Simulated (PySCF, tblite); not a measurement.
# C₆H₁₃BO₂: geometry, infrared bands and NMR shifts

Wanted: the infrared bands and NMR shifts of C₆H₁₃BO₂ (`OB(O)CCC1CCC1`), by calculation.

Programs: tblite 0.8.0 and PySCF 2.14.0, with density-fitted response routines of our own. Each step states its level of theory. These are calculated values for one molecule in the gas phase, unless marked as measured. Atoms count from 0, in the outputs and in this text.

## (1) The molecule as given

22 atoms, charge 0, multiplicity 1; geometry from: force field or distance geometry start.

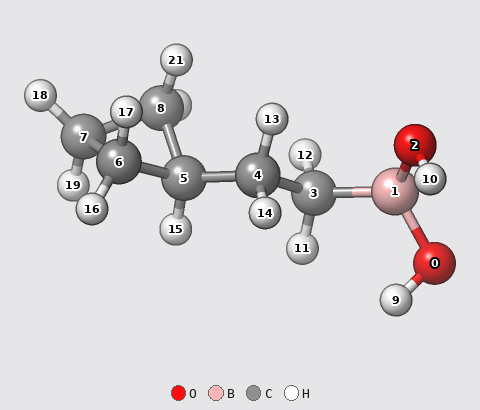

The starting geometry (oxygen red, boron pink, carbon grey, hydrogen white), atoms numbered.

## (2) Relaxing the molecule with GFN2-xTB

Job settings and geometry (Å):

```
{"job": {"kind": "relax", "xc": "GFN2-xTB", "basis": "xTB"}, "charge": 0, "multiplicity": 1}
O      3.887000    -0.393700     0.805400
B      2.857400    -0.541500    -0.268600
O      3.152600     0.254000    -1.465200
C      1.375000    -0.738500     0.232600
C      0.470500     0.404600    -0.155300
C     -0.896700     0.083800     0.370000
C     -1.974700     1.112000     0.083200
C     -2.903500    -0.103300     0.177000
C     -1.739500    -0.832100    -0.518100
H      3.443800     0.219200     1.488200
H      3.684600     1.050300    -1.166400
H      1.377500    -0.857500     1.347500
H      0.910400    -1.671300    -0.138800
H      0.499900     0.440200    -1.273700
H      0.904300     1.351100     0.206700
H     -0.881400    -0.223700     1.446700
H     -2.142800     1.883500     0.854800
H     -1.992900     1.445700    -0.971100
H     -3.836900    -0.035100    -0.378900
H     -2.939900    -0.443400     1.228800
H     -1.653500    -1.887800    -0.320800
H     -1.611500    -0.496900    -1.584700
```

On the command line:

```sh
OMP_NUM_THREADS=1 python probes_run.py task.json out
```

This one command runs all jobs of the session in turn.

Standard output:

```text
step      E/eV     max force
  0    -784.59136    3.722
  1    -785.20737    2.148
  2    -785.54296    1.728
  3    -785.66352    1.094
  4    -785.84748    0.920
  5    -785.92656    1.005
  6    -786.14036    1.516
  7    -786.24188    1.016
  8    -786.36175    0.654
  9    -786.44948    0.587
 10    -786.47563    1.576
 11    -786.56706    0.555
 12    -786.60744    0.468
 13    -786.66085    0.330
 14    -786.67135    0.234
 15    -786.68633    0.239
 16    -786.69787    0.257
 17    -786.71075    0.246
 18    -786.72625    0.262
 19    -786.74190    0.252
 20    -786.75446    0.220
 21    -786.76363    0.175
 22    -786.77216    0.190
 23    -786.78267    0.270
 24    -786.79535    0.293
 25    -786.80769    0.225
 26    -786.81652    0.176
 27    -786.82206    0.140
 28    -786.82578    0.126
 29    -786.82872    0.122
 30    -786.83154    0.113
 31    -786.83409    0.099
 32    -786.83615    0.087
 33    -786.83769    0.084
 34    -786.83901    0.085
 35    -786.84041    0.096
 36    -786.84192    0.078
 37    -786.84336    0.080
 38    -786.84473    0.077
 39    -786.84622    0.081
 40    -786.84799    0.092
 41    -786.84986    0.105
 42    -786.85144    0.108
 43    -786.85269    0.101
 44    -786.85393    0.087
 45    -786.85541    0.080
 46    -786.85697    0.076
 47    -786.85833    0.078
 48    -786.85956    0.072
 49    -786.86094    0.087
 50    -786.86247    0.087
 51    -786.86384    0.079
 52    -786.86487    0.095
 53    -786.86579    0.075
 54    -786.86699    0.066
 55    -786.86830    0.091
 56    -786.86957    0.084
 57    -786.87050    0.074
 58    -786.87130    0.068
 59    -786.87211    0.067
 60    -786.87284    0.069
 61    -786.87338    0.063
 62    -786.87386    0.061
 63    -786.87438    0.049
 64    -786.87512    0.067
 65    -786.87570    0.056
 66    -786.87645    0.052
 67    -786.87712    0.056
 68    -786.87780    0.056
 69    -786.87842    0.055
 70    -786.87903    0.056
 71    -786.87964    0.054
 72    -786.88022    0.055
 73    -786.88078    0.052
 74    -786.88133    0.050
 75    -786.88194    0.064
 76    -786.88263    0.070
 77    -786.88342    0.060
 78    -786.88417    0.055
 79    -786.88486    0.074
 80    -786.88578    0.070
 81    -786.88661    0.059
 82    -786.88713    0.045
 83    -786.88739    0.032
 84    -786.88758    0.032
 85    -786.88781    0.033
 86    -786.88800    0.026
 87    -786.88814    0.025
 88    -786.88825    0.019
 89    -786.88836    0.022
 90    -786.88847    0.027
 91    -786.88855    0.024
 92    -786.88863    0.021
 93    -786.88871    0.023
 94    -786.88881    0.033
 95    -786.88892    0.033
 96    -786.88901    0.022
 97    -786.88907    0.017
 98    -786.88913    0.018
 99    -786.88921    0.023
100    -786.88931    0.023
101    -786.88942    0.028
102    -786.88954    0.032
103    -786.88966    0.031
104    -786.88980    0.028
105    -786.88998    0.034
106    -786.89018    0.038
107    -786.89043    0.040
108    -786.89073    0.039
109    -786.89106    0.041
110    -786.89137    0.043
111    -786.89165    0.045
112    -786.89189    0.032
113    -786.89207    0.027
114    -786.89218    0.020
115    -786.89225    0.016
116    -786.89231    0.016
117    -786.89236    0.016
118    -786.89242    0.026
119    -786.89248    0.012
120    -786.89254    0.014
121    -786.89258    0.013
122    -786.89261    0.012
123    -786.89263    0.009
```

Along the way: (not every step is listed)

| step | energy from step 0 (eV) | largest force (eV/Å) |
| --- | --- | --- |
| 0 | 0.0000 | 3.7221 |
| 1 | -0.6160 | 2.1478 |
| 2 | -0.9516 | 1.7284 |
| 3 | -1.0722 | 1.0942 |
| 4 | -1.2561 | 0.9200 |
| 5 | -1.3352 | 1.0050 |
| 6 | -1.5490 | 1.5160 |
| 7 | -1.6505 | 1.0162 |
| 8 | -1.7704 | 0.6538 |
| 19 | -2.1505 | 0.2525 |
| 30 | -2.2402 | 0.1125 |
| 41 | -2.2585 | 0.1047 |
| 52 | -2.2735 | 0.0948 |
| 63 | -2.2830 | 0.0488 |
| 74 | -2.2900 | 0.0495 |
| 85 | -2.2964 | 0.0330 |
| 96 | -2.2976 | 0.0224 |
| 107 | -2.2991 | 0.0399 |
| 118 | -2.3011 | 0.0257 |
| 119 | -2.3011 | 0.0120 |
| 120 | -2.3012 | 0.0142 |
| 121 | -2.3012 | 0.0133 |
| 122 | -2.3012 | 0.0122 |
| 123 | -2.3013 | 0.0088 |

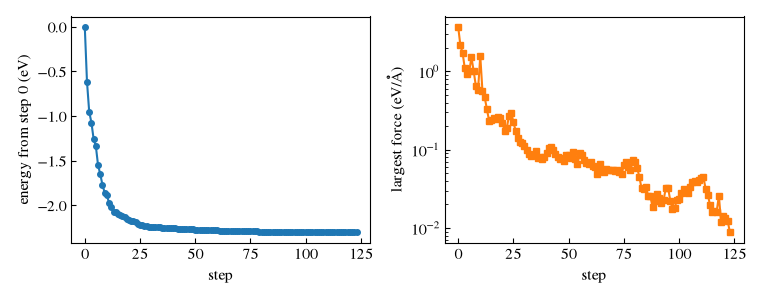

Energy and force, step by step.

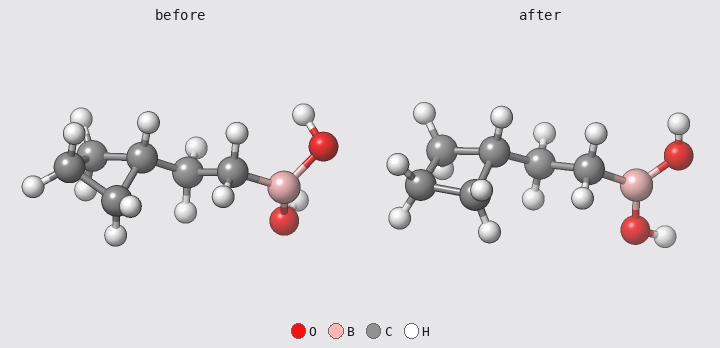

Before and after, at one scale.

Close pairs (by a distance rule), those that changed most:

| bond | before (Å) | after (Å) | change (Å) |
| --- | --- | --- | --- |
| O0–B1 | 1.495 | 1.364 | -0.132 |
| B1–O2 | 1.467 | 1.348 | -0.119 |
| O0–H9 | 1.019 | 0.955 | -0.064 |
| O2–H10 | 1.003 | 0.958 | -0.045 |
| C8–H21 | 1.125 | 1.088 | -0.037 |
| C4–H13 | 1.119 | 1.091 | -0.028 |
| C3–H11 | 1.121 | 1.094 | -0.028 |
| C5–H15 | 1.120 | 1.092 | -0.027 |

The next job starts from the end point, and lists it.

## (3) Harmonic vibrations with GFN2-xTB

Job settings and geometry (Å):

```
{"job": {"kind": "ir", "xc": "GFN2-xTB", "basis": "xTB"}, "charge": 0, "multiplicity": 1}
O      4.010479    -0.035214     0.479599
B      2.891845    -0.166826    -0.288869
O      3.016030     0.059929    -1.611917
C      1.454941    -0.565615     0.296421
C      0.411369     0.540845     0.087278
C     -0.969363     0.118035     0.564928
C     -2.130575     1.091355     0.284827
C     -2.956012    -0.075308    -0.277261
C     -1.696121    -0.953378    -0.269531
H      3.903717    -0.192902     1.415708
H      3.903364     0.300304    -1.882337
H      1.507149    -0.803628     1.362501
H      1.093317    -1.462613    -0.209215
H      0.371783     0.787182    -0.974866
H      0.718284     1.441253     0.626406
H     -0.922161    -0.158683     1.620745
H     -2.549923     1.602648     1.149291
H     -1.875004     1.831200    -0.471362
H     -3.415059     0.090475    -1.249825
H     -3.719217    -0.425268     0.415417
H     -1.799828    -1.934022     0.190674
H     -1.259426    -1.070383    -1.259461
```

Standard output:

```text
mode    cm-1     km/mol
  1     -17.5      2.00
  2      47.0      0.50
  3      84.8      0.01
  4      96.7      0.32
  5     116.3      0.26
  6     207.0      0.39
  7     307.3      1.98
  8     352.4      3.74
  9     412.6      1.15
 10     439.3     24.13
 11     541.3     15.67
 12     550.7     66.20
 13     636.7    270.68
 14     678.6      3.95
 15     769.6     18.99
 16     780.4     12.26
 17     809.4      2.77
 18     821.8      2.47
 19     912.3      7.21
 20     923.1      7.16
 21     956.6    158.55
 22     964.4    111.54
 23     994.6      0.15
 24    1035.7      0.52
 25    1038.3      1.95
 26    1047.6      5.91
 27    1069.1      2.55
 28    1096.7      2.89
 29    1148.5      2.33
 30    1177.0      2.67
 31    1188.4      1.14
 32    1205.5      8.14
 33    1220.0    242.07
 34    1238.7     83.26
 35    1246.0     87.64
 36    1254.7      2.70
 37    1261.7     10.71
 38    1263.8     28.04
 39    1283.7     84.19
 40    1305.8    268.20
 41    1327.1     54.80
 42    1357.4      5.64
 43    1474.6      0.23
 44    1476.8      0.09
 45    1492.3      0.49
 46    1493.5      0.98
 47    1498.6      0.07
 48    2949.4     19.97
 49    2952.5     19.87
 50    2961.1     96.70
 51    2989.7     20.61
 52    2990.1     15.90
 53    2993.5     30.71
 54    3000.0     27.57
 55    3008.2     36.95
 56    3013.7     80.95
 57    3015.5     47.03
 58    3018.5    140.08
 59    3608.9     13.23
 60    3657.3     12.72
```

Which atoms move in the most intense modes:

| cm⁻¹ | km/mol | atoms |
| --- | --- | --- |
| 637 | 270.7 | H10 69 %, B1 13 %, O2 10 % |
| 957 | 158.6 | H9 67 %, O0 12 %, H10 11 % |
| 964 | 111.5 | H10 52 %, O2 21 %, O0 10 % |
| 1220 | 242.1 | B1 32 %, H11 13 % |
| 1246 | 87.6 | H20 24 %, C8 18 % |
| 1306 | 268.2 | B1 54 %, O2 13 % |
| 2961 | 96.7 | H14 47 %, H11 37 % |
| 3018 | 140.1 | H21 30 %, H17 28 %, H19 19 % |

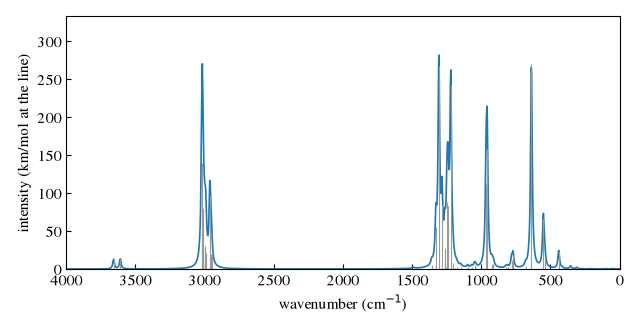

The infrared spectrum from these modes, unscaled. Lines are broadened to a width of 14 cm⁻¹ (Lorentzian).

## (4) Shielding tensors: PBE0/pcSseg-1

Same as in step 3 but for these lines:

```diff
@@ -1,2 +1,2 @@
-{"job": {"kind": "ir", "xc": "GFN2-xTB", "basis": "xTB"}, "charge": 0, "multiplicity": 1}
+{"job": {"kind": "nmr", "xc": "PBE0", "basis": "pcSseg-1"}, "charge": 0, "multiplicity": 1}
 O      4.010479    -0.035214     0.479599
```

Method: GIAO PBE0/pcSseg-1 NMR shielding, non-relativistic, gas phase.

Standard output:

```text
coarse grid: 17840 points
cycle   1  E = -411.0912332615  dE =  1.160e+00  |g| = 9.153e-01  |ddm| = 4.058e+00
cycle   2  E = -410.9833376032  dE =  1.079e-01  |g| = 1.214e+00  |ddm| = 1.443e+00
cycle   3  E = -411.2543886321  dE = -2.711e-01  |g| = 8.094e-02  |ddm| = 8.461e-01
cycle   4  E = -411.2555446622  dE = -1.156e-03  |g| = 3.491e-02  |ddm| = 8.252e-02
cycle   5  E = -411.2558267762  dE = -2.821e-04  |g| = 6.052e-03  |ddm| = 3.077e-02
cycle   6  E = -411.2558343269  dE = -7.551e-06  |g| = 1.766e-03  |ddm| = 6.381e-03
final grid: 170712 points
cycle   7  E = -411.3300188246  dE = -6.665e-05  |g| = 1.221e-02  |ddm| = 3.681e-02
cycle   8  E = -411.3299958700  dE =  2.295e-05  |g| = 1.602e-02  |ddm| = 2.309e-02
cycle   9  E = -411.3300543734  dE = -5.850e-05  |g| = 9.076e-04  |ddm| = 1.291e-02
cycle  10  E = -411.3300545208  dE = -1.474e-07  |g| = 2.830e-04  |ddm| = 7.683e-04
cycle  11  E = -411.3300545353  dE = -1.456e-08  |g| = 6.278e-05  |ddm| = 2.286e-04
cycle  12  E = -411.3300545360  dE = -6.619e-10  |g| = 2.817e-05  |ddm| = 7.568e-05
converged SCF energy = -411.3300545360

GIAO shielding tensors (ppm)
atom      isotropic    diamagn.    paramagn.     s11        s22        s33       span
  0 O      203.552     382.588    -179.036     93.806    247.434    269.416    175.609
  1 B       70.536     192.996    -122.461     50.130     68.623     92.853     42.723
  2 O      221.278     386.027    -164.750    121.189    261.858    280.786    159.596
  3 C      169.743     255.136     -85.393    151.891    176.207    181.129     29.238
  4 C      148.824     249.062    -100.238    132.017    145.691    168.764     36.746
  5 C      148.123     246.934     -98.811    134.495    147.857    162.018     27.523
  6 C      158.899     249.888     -90.989    146.586    148.733    181.378     34.792
  7 C      170.080     253.953     -83.873    160.104    168.092    182.045     21.940
  8 C      159.339     248.443     -89.104    144.728    153.332    179.956     35.228
  9 H       27.668      31.925      -4.257     21.698     25.072     36.233     14.535
 10 H       27.730      27.511       0.219     21.873     23.073     38.243     16.369
 11 H       31.828      34.990      -3.162     26.860     31.536     37.088     10.228
 12 H       30.795      33.965      -3.170     26.684     31.557     34.145      7.462
 13 H       30.371      34.118      -3.747     25.475     31.985     33.653      8.179
 14 H       30.250      33.775      -3.525     25.405     30.741     34.603      9.199
 15 H       29.675      33.877      -4.202     26.032     30.303     32.690      6.658
 16 H       29.607      30.672      -1.065     26.131     26.914     35.775      9.644
 17 H       30.040      31.593      -1.552     26.839     29.188     34.093      7.254
 18 H       29.882      29.668       0.214     26.047     26.816     36.784     10.737
 19 H       29.751      30.139      -0.387     26.663     26.995     35.596      8.933
 20 H       29.592      31.495      -1.903     25.682     27.893     35.202      9.520
 21 H       30.102      32.295      -2.193     26.554     30.150     33.603      7.048
```

Wall time 2.6 min (1 thread of Intel Xeon at 2.50GHz, shared host); peak memory 0.89 GiB.

Shifts follow as δ = σ(reference) − σ, with reference shieldings (ppm) from runs at the same level and on the same kind of geometry: 1H TMS 31.72, 13C TMS 186.9, 17O H2O 336.1, 11B BF3·OEt2 100.1. The references are single molecules in the gas phase, so shifts against H2O, NH3, PH3, H3PO4 or CFCl3 are not on the usual liquid scales and can be off by tens of ppm. Atoms listed in one row are averaged.

| atoms | environment | σ (ppm) | δ (ppm) | δ scaled to CDCl3 |
| --- | --- | --- | --- | --- |
| C5 | sp3 CH in a ring | 148.1 | 38.8 | 36.0 |
| C4 | sp3 CH2 | 148.8 | 38.1 | 35.3 |
| C6, C8 | sp3 CH2 in a ring | 159.1 | 27.8 | 25.2 |
| C3 | sp3 CH2 bonded to B | 169.7 | 17.2 | 14.9 |
| C7 | sp3 CH2 in a ring | 170.1 | 16.8 | 14.5 |
| H9, H10 | hydrogen on an oxygen bonded to B | 27.70 | 4.02 | – |
| H16, H20 | hydrogen on an sp3 CH2 in a ring | 29.60 | 2.12 | 2.10 |
| H15 | hydrogen on an sp3 CH in a ring | 29.68 | 2.04 | 2.03 |
| H19 | hydrogen on an sp3 CH2 in a ring | 29.75 | 1.97 | 1.96 |
| H18 | hydrogen on an sp3 CH2 in a ring | 29.88 | 1.83 | 1.83 |
| H17, H21 | hydrogen on an sp3 CH2 in a ring | 30.07 | 1.65 | 1.66 |
| H13, H14 | hydrogen on an sp3 CH2 | 30.31 | 1.41 | 1.43 |
| H11, H12 | hydrogen on an sp3 CH2 bonded to B | 31.31 | 0.41 | 0.49 |
| O0, O2 | oxygen bonded to B, H | 212.4 | 123.7 | – |
| B1 | boron bonded to C, 2 O | 70.5 | 29.5 | – |

The scaled column applies a straight-line fit of computed shieldings to shifts measured in CDCl3 (root-mean-square error 0.16 ppm for H, 1.9 ppm for C).

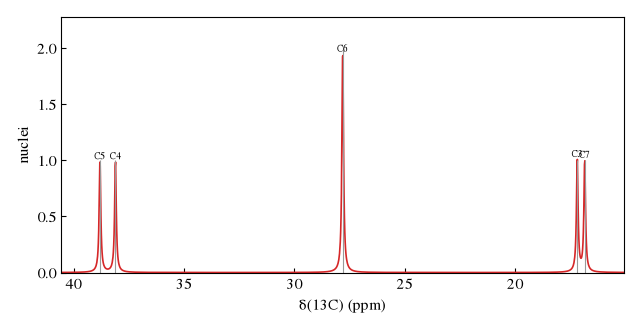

13C lines at the computed shifts, without couplings. Lines are broadened to a width of 0.09 ppm (Lorentzian).

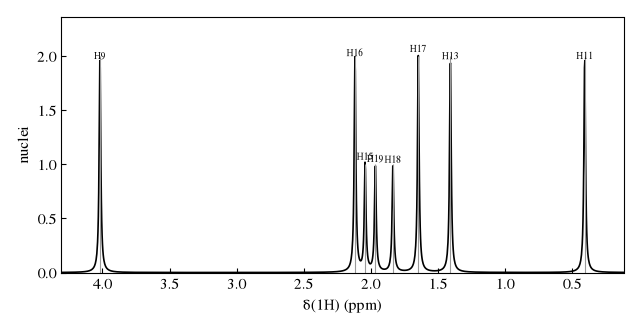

1H lines at the computed shifts, without couplings. Lines are broadened to a width of 0.01 ppm (Lorentzian).

The run also stored atomic charges by several schemes (e):

| atoms | Mulliken | IAO | Hirshfeld | ESP fit |
| --- | --- | --- | --- | --- |
| O0, O2 | -0.41 | -0.55 | -0.26 | -0.73 |
| B1 | 0.57 | 0.51 | 0.25 | 0.68 |
| C3 | -0.45 | -0.43 | -0.15 | -0.19 |
| C4 | -0.17 | -0.24 | -0.07 | -0.12 |
| C5 | -0.36 | -0.10 | -0.02 | 0.23 |
| C6, C8 | -0.14 | -0.27 | -0.07 | -0.19 |
| C7 | -0.23 | -0.26 | -0.07 | -0.03 |

Mulliken charges:

O0 -0.41; B1 0.57; O2 -0.40; C3 -0.45; C4 -0.17; C5 -0.36; C6 -0.13; C7 -0.23; C8 -0.15; H9 0.24; H10 0.25; H11 0.10; H12 0.14; H13 0.12; H14 0.12; H15 0.11; H16 0.12; H17 0.11; H18 0.12; H19 0.11; H20 0.12; H21 0.11

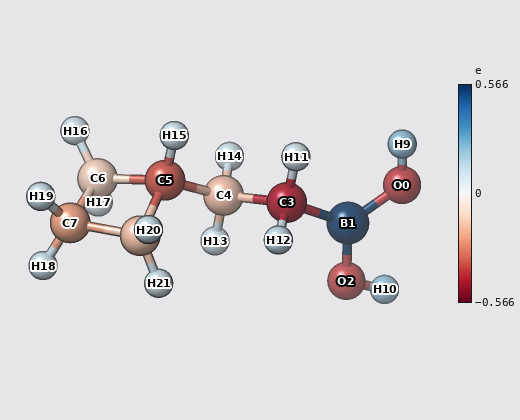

Mulliken charges, as colours on the atoms.

Mayer bond orders: O0–B1 1.23, B1–O2 1.25, B1–C3 0.93, C3–C4 1.04, C4–C5 1.01, C5–C6 1.01, C6–C7 1.05, C7–C8 1.05, C8–C5 1.00.

Ring of atoms C5, C6, C7, C8: NICS(0) 0.5, NICS(1) -0.2, NICS(1)zz 4.5 ppm (means of both faces).

Orbitals, density, ELF and potential are computed afterwards from the orbital file.

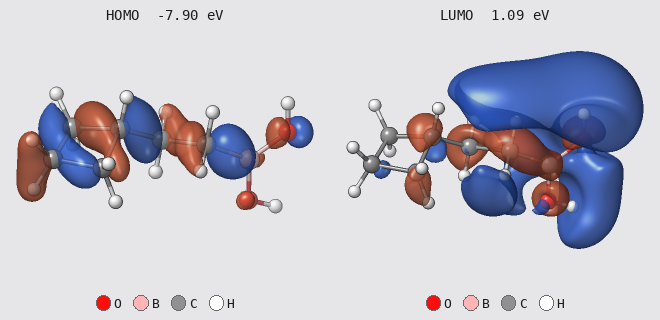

Frontier orbitals at PBE0/pcSseg-1; each surface holds 70 % of the orbital's density, blue and red mark the sign.

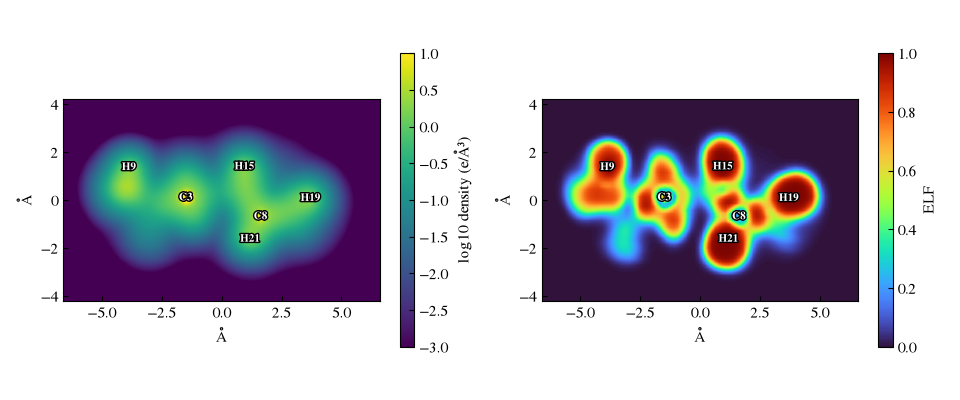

Density (left) and ELF (right) in a plane through or near 6 of the atoms.

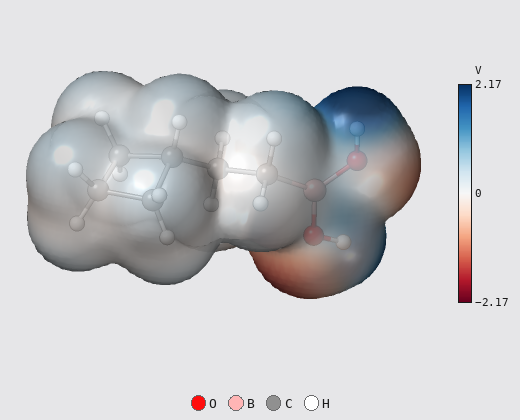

The potential that a unit positive charge feels on the 0.002 e/bohr³ surface, from -1.38 V near O2 to 2.17 V near H9.

## (5) What came out

| quantity | value |
| --- | --- |
| strongest single infrared mode (GFN2-xTB) | 637 cm⁻¹, 271 km/mol |
| zero-point energy (GFN2-xTB) | 118.3 kcal/mol |
| 13C shifts against TMS (PBE0/pcSseg-1, means over atoms taken as alike) | 38.8, 38.1, 27.8, 17.2, 16.8 ppm |
| 1H shifts against TMS (PBE0/pcSseg-1, means over atoms taken as alike) | 4.02, 2.12, 2.04, 1.97, 1.83, 1.65, 1.41, 0.41 ppm |
| 17O shifts against H2O (PBE0/pcSseg-1, means over atoms taken as alike) | 123.7 ppm |
| 11B shifts against BF3·OEt2 (PBE0/pcSseg-1) | 29.5 ppm |
| surface potential, least and greatest | -1.38 V and 2.17 V |

**Reading.** The optimisation took 123 steps and gained 2.301 eV; among the close pairs (by a distance rule), O0–B1 changed most, from 1.495 to 1.364 Å. The lowest mode is slightly imaginary (18i cm⁻¹), a soft motion within the noise of the Hessian, so the minimum is not strictly shown. The strongest single mode, at 637 cm⁻¹, moves mainly H10. Unscaled tight-binding wavenumbers are off by several per cent, some by more. Its intensities can rank the bands wrongly. At PBE0/pcSseg-1: Shielding is most anisotropic at O0, O2 (span 168 ppm, paramagnetic term -172 ppm).
